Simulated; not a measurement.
# WS: magnetic states, part 2 of 3

This session on WS sets out to relax the cell, then find which magnetic order is lowest, then follow the energy without spin against volume.

DFT PBEsol, scalar-relativistic, plane waves, PAW. Earlier steps stand in the parts before.

**4. Full relaxation**

The input, input.yaml:

```yaml
crystal:
  lattice:
    - [0.0, 2.642565274, 2.642565274]
    - [2.642565274, 0.0, 2.642565274]
    - [2.642565274, 2.642565274, 0.0]
  atoms:
    - { symbol: W, position: [0.0, 0.0, 0.0] }
    - { symbol: S, position: [0.25, 0.25, 0.25] }
basis:
  ecutwfc: 420
kpoints:
  mp_grid: { grid: [14, 14, 14] }
hamiltonian:
  xc: pbesol
scf:
  occupations: { method: gaussian, width: 0.1 }
output:
  forces: true
  stress: true
  eigenvalues: true
relax:
  adjacent_minimum: "off"
  f_tol: 0.01
  max_steps: 80
  cell: { stress_tol: 0.05 }
```

Started as:

```bash
> dft run input.yaml --threads 1 --pin off --max-ram 2560MiB --backend cpu --events-out ev --progress --plain --runs-dir out
```

Output:

```text
Warning: RAYON_NUM_THREADS=1 ignored (pool sized by the plan → 1); use --threads N
Engine: dft, x86_64-unknown-linux-gnu
Pseudopotentials: kind: paw
Pseudopotential: W, paw, valence charge 14, recommended cutoff 420 eV (normal), W.paw
Pseudopotential: S, paw, valence charge 6, recommended cutoff 420 eV (normal), S.paw
Functional definition: PBEsol
  exchange = pbesol_x
  correlation = pbesol_c
Crystal: 2 atoms, lattice volume = 36.907 Å³
Basis set: ecut = 420 eV, 725 PW (Γ), exchange–correlation on 50×50×50 points (8 copies of the dense FFT grid, shifted against one another)
Bands: 14, of which v1, the nominal top of the filled ones, is band 10 counted from 1 (9 counted from 0)
Symmetry: 24 space group operations
Space group: F-43m (ITA 216), of the structure as read, at distance tolerance 3.3e-5 Å
k-points: 104 of 2744 (time reversal used)
Non-local potential: W, projectors of the file, l = 0: 3, l = 1: 2, l = 2: 2, l = 3: 1
Non-local potential: S, projectors of the file, l = 0: 2, l = 1: 2, l = 2: 2
PAW form: soft (Blöchl's): semilocal exchange-correlation on the pseudo side does not see the compensation charge
PAW frozen core: W, regenerated for the run's functional, and the local potential with it (the file was generated under x = pbe(κ = 0.804, μ = 0.2195149727645171), c = pbe(β = 0.06672455060314922))
PAW frozen core: S, regenerated for the run's functional, and the local potential with it (the file was generated under x = pbe(κ = 0.804, μ = 0.2195149727645171), c = pbe(β = 0.06672455060314922))
PAW one-centre angular grid: W, 590 points (default); XC on 64 Gauss nodes
PAW one-centre angular grid: S, 110 points (default); XC on 64 Gauss nodes
Initial density: superposition of atomic densities (neutral atoms: chi_scale 0, normalization atom), corrected by the library's trained network
Initial wavefunctions: pseudopotential atomic-orbital guess
Functional: x = pbesol(κ = 0.804, μ = 0.12345679012345678), c = pbesol(β = 0.046)
SCF iter   1: F=—  HF=-11140.639435 eV  |F-HF|=—  |Δ(HF+E_count)|=         —  Δρ=9.44e-3  dr2=3.47e-2  ethr=1.77e-3  ⟨swp⟩=5.2  Hψ=8720  notcnv=0
preconditioner: auto → Kerker (q_TF=auto, 2.463 Å⁻¹)  [metal: Δε(μ)=0.031 eV  Ē_g=8.821 eV  σ=0.100 eV  W_gap=0.17  n_scr=14 (ndim 8)  ℏωp=21.2 eV  f_vac=0.001  D(μ)=2.01/eV (n_scr^D=14)]
SCF iter   2: F=—  HF=-11140.633210 eV  |F-HF|=—  |Δ(HF+E_count)|=   6.22e-3  Δρ=4.61e-3  dr2=5.54e-3  ethr=1.74e-4  ⟨swp⟩=1.0  Hψ=2288  notcnv=0
SCF iter   3: F=—  HF=-11140.632715 eV  |F-HF|=—  |Δ(HF+E_count)|=   4.96e-4  Δρ=1.30e-3  dr2=4.56e-4  ethr=2.77e-5  ⟨swp⟩=2.1  Hψ=1799  notcnv=0
SCF iter   4: F=—  HF=-11140.632739 eV  |F-HF|=—  |Δ(HF+E_count)|=   2.42e-5  Δρ=2.04e-4  dr2=2.28e-5  ethr=2.28e-6  ⟨swp⟩=2.3  Hψ=2014  notcnv=0
SCF iter   5: F=—  HF=-11140.632733 eV  |F-HF|=—  |Δ(HF+E_count)|=   5.53e-6  Δρ=4.42e-5  dr2=8.92e-7  ethr=1.14e-7  ⟨swp⟩=2.1  Hψ=1947  notcnv=0
SCF iter   6: F=-11140.632733 eV  HF=-11140.632733 eV  |F-HF|=1.15e-8  |Δ(HF+E_count)|=   1.16e-7  Δρ=1.04e-5  dr2=5.59e-8  ethr=5.00e-10  ⟨swp⟩=6.0  Hψ=6760  notcnv=0
SCF 1 converged in 6 iterations: F = -11140.632733 eV  dr2 = 5.59e-8
relax step   1: F+E_penalty+E_count = -11140.63273324 eV  Δ(F+E_penalty+E_count) = +0.000e0 eV  max|allowed force component| = 7.777e-17 eV/Å  Δτ_max = 0.0000 Å  P = -0.527 GPa  Ω = 36.907 Å³  (6 SCF iters, dr2 threshold 1.00e-7 eV, accepted)
Crystal: 2 atoms, lattice volume = 36.781 Å³
Initial density: handed on by an earlier stage of this run
Initial wavefunctions: those handed on with the density
iter 1 solved again at ethr=1.53e-7 eV; its pass at ethr=3.10e-3 eV (dr2=3.06e-5 eV) is discarded
SCF iter   1: F=—  HF=-11140.632961 eV  |F-HF|=—  |Δ(HF+E_count)|=         —  Δρ=2.30e-4  dr2=2.57e-5  ethr=1.53e-7  ⟨swp⟩=2.0  Hψ=8896  notcnv=0
preconditioner: auto → Kerker (q_TF=auto, 2.465 Å⁻¹)  [metal: Δε(μ)=0.022 eV  Ē_g=8.878 eV  σ=0.100 eV  W_gap=0.12  n_scr=14 (ndim 8)  ℏωp=21.2 eV  f_vac=0.000  D(μ)=2.05/eV (n_scr^D=14)]
SCF iter   2: F=—  HF=-11140.632947 eV  |F-HF|=—  |Δ(HF+E_count)|=   1.40e-5  Δρ=1.37e-4  dr2=9.97e-6  ethr=1.29e-7  ⟨swp⟩=1.0  Hψ=1456  notcnv=0
SCF iter   3: F=—  HF=-11140.632943 eV  |F-HF|=—  |Δ(HF+E_count)|=   3.66e-6  Δρ=2.73e-5  dr2=4.24e-7  ethr=4.98e-8  ⟨swp⟩=2.1  Hψ=1988  notcnv=0
SCF iter   4: F=-11140.632943 eV  HF=-11140.632943 eV  |F-HF|=1.49e-8  |Δ(HF+E_count)|=   1.93e-8  Δρ=1.10e-5  dr2=4.93e-8  ethr=1.00e-9  ⟨swp⟩=5.6  Hψ=5931  notcnv=0
SCF 2 converged in 4 iterations: F = -11140.632943 eV  dr2 = 4.93e-8
relax step   2: F+E_penalty+E_count = -11140.63294345 eV  Δ(F+E_penalty+E_count) = -2.102e-4 eV  max|allowed force component| = 1.048e-16 eV/Å  Δτ_max = 0.0000 Å  P = +0.056 GPa  Ω = 36.781 Å³  energy of the carried Pulay correction = +2.466e-5 eV  (4 SCF iters, dr2 threshold 2.00e-7 eV, accepted)
Crystal: 2 atoms, lattice volume = 36.793 Å³
iter 1 solved again at ethr=1.54e-9 eV; its pass at ethr=3.10e-3 eV (dr2=3.09e-7 eV) is discarded
SCF iter   1: F=—  HF=-11140.632952 eV  |F-HF|=—  |Δ(HF+E_count)|=         —  Δρ=2.74e-5  dr2=2.80e-7  ethr=1.54e-9  ⟨swp⟩=2.0  Hψ=8898  notcnv=0
preconditioner: auto → Kerker (q_TF=auto, 2.465 Å⁻¹)  [metal: Δε(μ)=0.022 eV  Ē_g=8.875 eV  σ=0.100 eV  W_gap=0.12  n_scr=14 (ndim 8)  ℏωp=21.2 eV  f_vac=0.000  D(μ)=2.05/eV (n_scr^D=14)]
SCF iter   2: F=—  HF=-11140.632943 eV  |F-HF|=—  |Δ(HF+E_count)|=   8.32e-6  Δρ=1.55e-5  dr2=9.17e-8  ethr=1.40e-9  ⟨swp⟩=1.7  Hψ=1663  notcnv=0
SCF iter   3: F=-11140.632943 eV  HF=-11140.632943 eV  |F-HF|=3.23e-9  |Δ(HF+E_count)|=   3.09e-8  Δρ=2.93e-6  dr2=5.13e-9  ethr=3.97e-11  ⟨swp⟩=3.5  Hψ=5943  notcnv=0
SCF 3 converged in 3 iterations: F = -11140.632943 eV  dr2 = 5.13e-9
relax step   3: F+E_penalty+E_count = -11140.63294319 eV  Δ(F+E_penalty+E_count) = +2.515e-7 eV  max|allowed force component| = 3.412e-17 eV/Å  Δτ_max = 0.0000 Å  P = -0.000 GPa  Ω = 36.793 Å³  energy of the carried Pulay correction = +2.228e-5 eV  (3 SCF iters, dr2 threshold 7.94e-9 eV, accepted)
Initial wavefunctions: pseudopotential atomic-orbital guess (no wavefunctions were taken with the density)
iter 1 solved again at ethr=1.63e-8 eV; its pass at ethr=3.10e-3 eV (dr2=3.27e-6 eV) is discarded
SCF iter   1: F=—  HF=-11140.632929 eV  |F-HF|=—  |Δ(HF+E_count)|=         —  Δρ=5.36e-6  dr2=7.62e-9  ethr=1.63e-8  ⟨swp⟩=3.3  Hψ=13024  notcnv=0
SCF iter   2: F=—  HF=-11140.632922 eV  |F-HF|=—  |Δ(HF+E_count)|=   6.65e-6  Δρ=2.71e-6  dr2=1.89e-9  ethr=3.81e-11  ⟨swp⟩=2.2  Hψ=2391  notcnv=0
SCF iter   3: F=—  HF=-11140.632922 eV  |F-HF|=—  |Δ(HF+E_count)|=  2.76e-10  Δρ=8.70e-7  dr2=3.73e-10  ethr=9.45e-12  ⟨swp⟩=1.7  Hψ=1892  notcnv=0
SCF iter   4: F=-11140.632922 eV  HF=-11140.632922 eV  |F-HF|=7.28e-12  |Δ(HF+E_count)|=  7.28e-11  Δρ=2.44e-7  dr2=1.34e-11  ethr=1.00e-12  ⟨swp⟩=5.1  Hψ=7416  notcnv=0
SCF 4 converged in 4 iterations: F = -11140.632922 eV  dr2 = 1.34e-11
relax step   4: F+E_penalty+E_count = -11140.63292190 eV  Δ(F+E_penalty+E_count) = +2.130e-5 eV  max|allowed force component| = 4.915e-17 eV/Å  Δτ_max = 0.0000 Å  P = -0.001 GPa  Ω = 36.793 Å³  stress off target by 7.28e-4 GPa  SCF on the basis re-selected at this cell (its energy is not comparable with the rows above)  (4 SCF iters)
basis re-selected at this cell: Δ(F+E_penalty+E_count) = +2.130e-5 eV, ΔP = -0.000 GPa vs the last step (what re-selecting the basis moved, of the pressure what is left beyond the Pulay correction that the steps carried, after the strain that the cell walked since its last selection, with what the two solves' SCF thresholds leave and, on support functions, any second-order correction that the steps lacked; it is no measure of the basis error at this ecutwfc). This SCF's stress stands 7.28e-4 GPa from its target on what of the cell is left free (relax.cell.stress_tol is 5.00e-2 GPa) and its largest allowed force component is 4.92e-17 eV/Å (relax.f_tol is 1.00e-2 eV/Å): within both
SCF converged after 4 iterations
Free energy (F): -11140.632922 eV
Harris-Foulkes:  -11140.632922 eV  (|F-HF|=7.28e-12)
Internal energy: -11140.622680 eV  (E = F + TS)
E sigma→0 (E₀):  -11140.627801 eV
Entropy (-TS):   -0.010242 eV (-5.121 meV/atom)
Fermi energy:    13.511657 eV
--- Per-component energies (eV) ---
  E_band       = -177.474121
  E_kinetic    = 563.657163
  E_local      = -1127.118592  (includes V_loc(G=0)·N_el)
  E_nonlocal   = 33.633736
  E_hartree    = 406.293158
  E_xc         = -361.519946
  E_vxc        = -326.381404  (∫ρ·V_xc dr)
  E_paw        = -9021.601443  (= ΣΔE_a)
  E_vpaw       = -133.851330  (= ΣTr[D̂ρ^β])
  E_aug_tail   = -0.000060  (compensation charges beyond the density's cutoff)
  E_ewald      = -1634.250438
  E_core_change = 0.283741  (= ΣΔE_core)
  E_smearing   = -0.010242  (= −TS)
  E_closure    = 0.000000  (closes the sum)
  Σ components = -11140.632922   (vs F -11140.632922, Δ=0.00e0)
--- Forces (eV/Å), atoms counted from 1 ---
  atom   1  W     -0.00000000     0.00000000    -0.00000000
  atom   2  S     -0.00000000    -0.00000000     0.00000000
  max |Σ_I F_I| component: 8.67e-17 eV/Å
--- Stress (GPa, compression-positive) ---
       -0.000728       0.000000       0.000000
        0.000000      -0.000728       0.000000
        0.000000       0.000000      -0.000728
  P = ⅓ Tr σ = -0.0007 GPa (-0.007 kbar)
--- Band table (eV; the first three rows and the last of 104) ---
  k-point 0: bands = ["-60.3832", "-24.7208", "-24.7208", "-24.7208", "-2.3427", "7.2984", "7.2984", "7.2984", "12.7641", "12.7641", "14.2376", "18.4057", "18.4057", "18.4057"]
  k-point 1: bands = ["-60.3831", "-24.7259", "-24.7216", "-24.7216", "-2.2926", "7.2145", "7.3285", "7.3285", "12.7273", "12.7273", "14.4593", "18.2041", "18.4596", "18.4596"]
  k-point 2: bands = ["-60.3828", "-24.7401", "-24.7237", "-24.7237", "-2.1508", "7.0105", "7.4105", "7.4105", "12.6527", "12.6527", "15.0319", "17.6471", "18.4978", "18.4978"]
  k-point 103: bands = ["-60.3798", "-24.8049", "-24.7746", "-24.7574", "-0.9153", "6.7407", "7.3783", "8.7823", "11.0271", "12.5033", "13.9448", "15.1550", "16.6432", "21.2078"]
--- Relaxed structure (3 steps of the walk, 3 accepted, 1 SCFs on fresh bases) ---
  F+E_penalty+E_count = -11140.63292190 eV   max|allowed force component| = 4.915e-17 eV/Å   (the final SCF, on the basis selected at the relaxed cell)
  cell:  # Å, volume = 36.7934 Å³
    - [-4.71321913042842e-34, 2.6398533319919104, 2.6398533319919104]
    - [2.6398533319919104, 4.203681927138862e-34, 2.6398533319919104]
    - [2.6398533319919104, 2.6398533319919104, -4.585834829606031e-34]
  atoms:
    - { symbol: W, position: [-3.131608634689455e-34, 2.417981454905676e-34, 1.248847564621613e-34] }
    - { symbol: S, position: [0.25, 0.25, 0.25] }
```

Run time: 32 s. Hardware: 1 thread of Intel Xeon at 2.70GHz, shared host; peak memory 0.4 GiB.

Relaxation path:

| step | energy from step 1 (eV/cell) | largest force component (eV/Å) | pressure (GPa) | volume (Å³) |
| --- | --- | --- | --- | --- |
| 1 | 0.0000 | 0.0000 | -0.53 | 36.91 |
| 2 | -0.0002 | 0.0000 | 0.06 | 36.78 |
| 3 | -0.0002 | 0.0000 | 0.00 | 36.79 |
| 4 | -0.0002 | 0.0000 | 0.00 | 36.79 |

Step 1 is the start. Step 4 repeats the geometry before it on a plane-wave basis chosen anew for that cell, so its energy need not be comparable with the rows above.

Lengths and angles in the start's conventional setting:

|  | before | after | change |
| --- | --- | --- | --- |
| a (Å) | 5.285 | 5.280 | -0.1 % |
| b (Å) | 5.285 | 5.280 | -0.1 % |
| c (Å) | 5.285 | 5.280 | -0.1 % |
| volume (Å³/atom) | 18.45 | 18.40 | -0.3 % |
| shortest distance (Å) | 2.289 | 2.286 | -0.1 % |
| space group (0.01 Å) | F-43m | F-43m | same |

Forces and stress were held to the start's 24 operations: a distortion of lower symmetry was not tested.

**5. Start: large parallel starting moments**

The input, input.yaml:

```yaml
crystal:
  lattice:
    - [0.0, 2.639853332, 2.639853332]
    - [2.639853332, 0.0, 2.639853332]
    - [2.639853332, 2.639853332, 0.0]
  atoms:
    - { symbol: W, position: [0.0, 0.0, 0.0], spin: 2.5 }
    - { symbol: S, position: [0.25, 0.25, 0.25] }
basis:
  ecutwfc: 420
kpoints:
  mp_grid: { grid: [14, 14, 14] }
hamiltonian:
  xc: pbesol
scf:
  occupations: { method: gaussian, width: 0.1 }
  lower_state_search: "off"
output:
  forces: true
  stress: true
  eigenvalues: true
  populations: true
magnetization:
  spin_polarized: true
```

Started as:

```bash
> dft run input.yaml --threads 1 --pin off --max-ram 2560MiB --backend cpu --events-out ev --progress --plain --runs-dir out
```

Output, shortened:

```text
Warning: RAYON_NUM_THREADS=1 ignored (pool sized by the plan → 1); use --threads N
[...]
[... 4 set-up lines as earlier in the session ...]
[...]
Crystal: 2 atoms, lattice volume = 36.793 Å³
Basis set: ecut = 420 eV, 725 PW (Γ), exchange–correlation on 50×50×50 points (8 copies of the dense FFT grid, shifted against one another)
[...]
WARN: the starting moments were not kept: the SCF closed with an absolute magnetisation of 2.2e-6 μB, where they sum to 2.5 μB in size (1 site). That is at most 0.1 of that sum. Measured as dr2_m measures the in/out step, that magnetisation stands 1.2e-12 eV from none, at or under the [...]
--- Stress (GPa, compression-positive) ---
       -0.000724      -0.000000       0.000000
        0.000000      -0.000724      -0.000000
        0.000000      -0.000000      -0.000724
  P = ⅓ Tr σ = -0.0007 GPa (-0.007 kbar)
--- Band table (eV; the first three rows and the last of 208) ---
  k-point 0 ↑: bands = ["-60.3832", "-24.7208", "-24.7208", "-24.7208", "-2.3427", "7.2984", "7.2984", "7.2984", "12.7641", "12.7641", "14.2376", "18.4057", "18.4057", "18.4057", "21.6636", "21.6636"]
[...]
--- Löwdin populations: 2 sites ---
  site symbol       q [e]    m [muB]
     0      W     13.8980    -0.0000
     1      S      5.8232    -0.0000
  spilling = 0.013940 (of n_electrons = 20.000000)
```

Wall time 27 s (1 thread of Intel Xeon at 2.70GHz, shared host); peak memory 0.44 GiB.

This run gives -5570.3139 eV/atom at zero smearing, pressure 0.00 GPa and no gap on the mesh. The moments have vanished. The log warns that the starting moments were lost.

**6. Start: antiferromagnetic, doubled cell, propagation vector (0, 0, 1/2)**

The input, input.yaml:

```yaml
crystal:
  lattice:
    - [0.0, 2.639853332, 2.639853332]
    - [2.639853332, 0.0, 2.639853332]
    - [5.279706664, 5.279706664, 0.0]
  atoms:
    - { symbol: W, position: [1.0, 0.0, 0.0], spin: 1.0 }
    - { symbol: S, position: [0.25, 0.25, 0.125] }
    - { symbol: W, position: [1.0, 0.0, 0.5], spin: -1.0 }
    - { symbol: S, position: [0.25, 0.25, 0.625] }
basis:
  ecutwfc: 420
kpoints:
  mp_grid: { grid: [14, 14, 7] }
hamiltonian:
  xc: pbesol
scf:
  occupations: { method: gaussian, width: 0.1 }
  lower_state_search: "off"
output:
  forces: true
  stress: true
  eigenvalues: true
  populations: true
  write_density: true
  write_potential: true
  elf: true
  volumetric_format: npy
magnetization:
  spin_polarized: true
```

Started as:

```bash
> dft run input.yaml --threads 1 --pin off --max-ram 2560MiB --backend cpu --events-out ev --progress --plain --runs-dir out
```

Output, shortened:

```text
Warning: RAYON_NUM_THREADS=1 ignored (pool sized by the plan → 1); use --threads N
[...]
[... 4 set-up lines as earlier in the session ...]
[...]
Crystal: 4 atoms, lattice volume = 73.587 Å³
Basis set: ecut = 420 eV, 1443 PW (Γ), exchange–correlation on 50×50×100 points (8 copies of the dense FFT grid, shifted against one another)
[...]
WARN: the starting moments were not kept: the SCF closed with an absolute magnetisation of 9.0e-6 μB, where they sum to 2 μB in size (2 sites). That is at most 0.1 of that sum. Measured as dr2_m measures the in/out step, that magnetisation stands 7.7e-12 eV from none, at or under the [...]
  atom   3  W     -0.00000014    -0.00000014     0.00000014
  atom   4  S      0.00000011     0.00000011    -0.00000011
[...]
--- Stress (GPa, compression-positive) ---
       -0.000716      -0.000001       0.000001
       -0.000001      -0.000716       0.000001
        0.000001       0.000001      -0.000716
  P = ⅓ Tr σ = -0.0007 GPa (-0.007 kbar)
--- Band table (eV; the first three rows and the last of 288) ---
[... band rows left out ...]
[...]
--- Löwdin populations: 4 sites ---
  site symbol       q [e]    m [muB]
     0      W     13.8980    -0.0000
     1      S      5.8232    -0.0000
     2      W     13.8980     0.0000
     3      S      5.8232     0.0000
  spilling = 0.013940 (of n_electrons = 40.000000)
```

Wall time 64 s (1 thread of Intel Xeon at 2.70GHz, shared host); peak memory 0.65 GiB.

By site:

```
atom  Löwdin electrons
  W1             13.90
  S2              5.82
  W3             13.90
  S4              5.82
```

The Löwdin counts miss 0.56 of the 40 electrons, which the atomic orbitals do not span, so they are no charges.

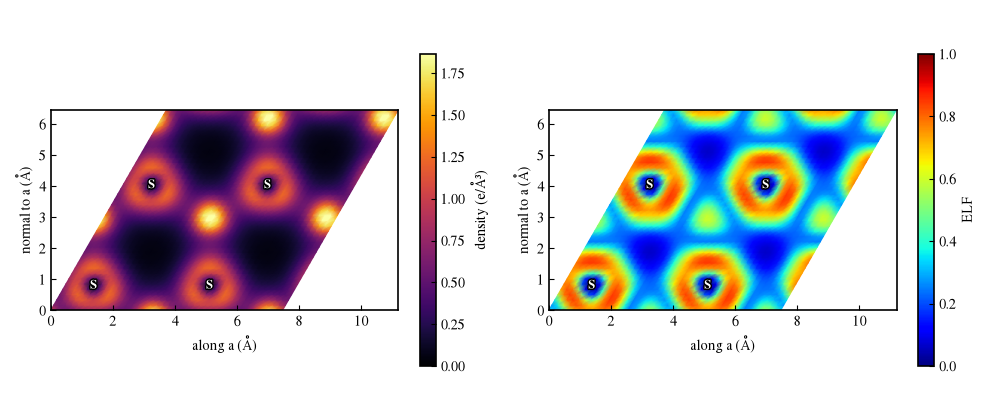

Density (left) and ELF (right) in a lattice plane of the grid's cell (edges 3.73 and 7.47 Å, at 0.250 of the third edge), which holds S. Only atoms in the plane are labelled. Both are smooth fields of the valence electrons: close to the nuclei they are not physical.

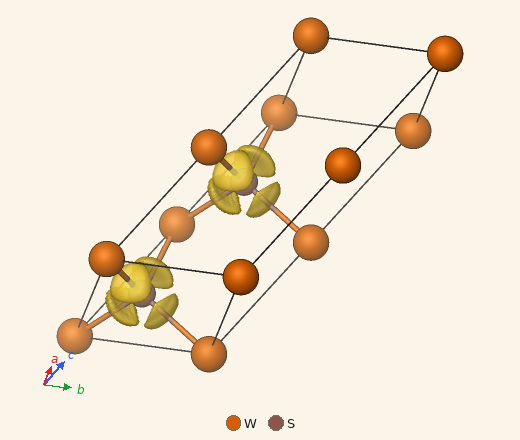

Surface of ELF = 0.80, drawn in one cell.

Maxima of ELF outside the ion cores: 0.86 in the shell around S, 0.7 Å from S.

Result: -5570.3139 eV/atom at zero smearing, pressure 0.00 GPa and no gap on the mesh. The moments have vanished. The log warns that the starting moments were lost.

**7. The magnetic starts in order of energy**

All runs keep the base geometry. A propagation vector, in units of the reciprocal vectors, doubles the cell. Energies are extrapolated to zero smearing. Site moments are spin moments in atom-centred spheres that scale with the neighbour distance.

```
                                                          start                    ends  energy above the lowest (meV/atom)  site moments (μB)  gap on the mesh (eV)  pressure (GPa)  CPU time
                                                        no spin  non-magnetic (imposed)                                0.00               none                 metal             0.0      32 s
                                large parallel starting moments            non-magnetic                                0.00     none over 0.05                 metal             0.0      27 s
antiferromagnetic, doubled cell, propagation vector (0, 0, 1/2)            non-magnetic                                0.00     none over 0.05                 metal             0.0      64 s
```

[end of part 2 of 3]
